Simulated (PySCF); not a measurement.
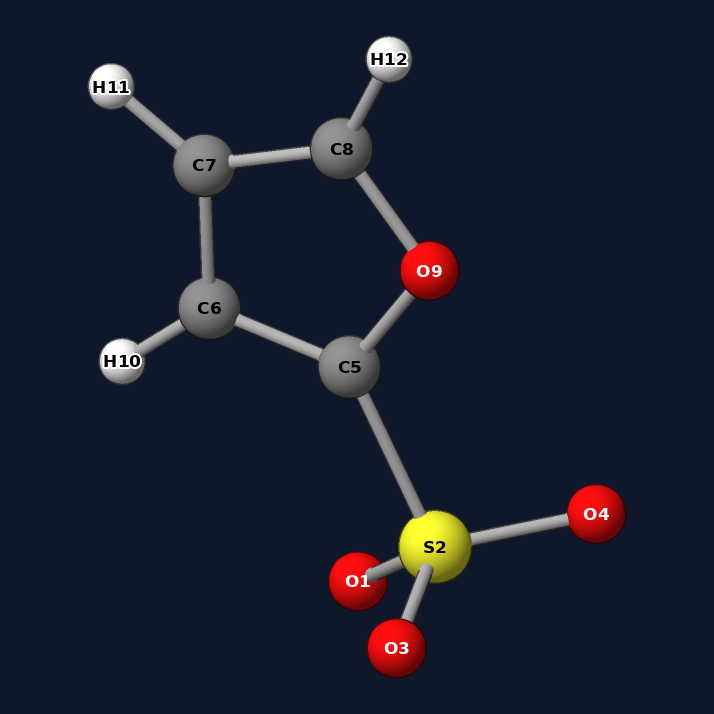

The questions are on isotropic NMR shieldings of the O atoms. The species has charge −1 and is a spin singlet. Geometry: an image of a reaction path computed with GFN2-xTB, not a minimum. Level of theory: GIAO PBE0/pcSseg-1 NMR shielding, non-relativistic, gas phase (PySCF 2.14.0).

Give the isotropic NMR shieldings of the O atoms atom by atom.

| atom | σ (ppm) |
| --- | --- |
| O1 | 98.3 |
| O3 | 83.7 |
| O4 | 108.4 |
| O9 | 28.8 |

Run time: the PBE0/pcSseg-1 NMR shielding run behind this (12 atoms in its input) took 14 s (wall time) on one thread of AMD EPYC 9R45, with a peak memory of 0.85 GiB. The host was shared with other jobs.
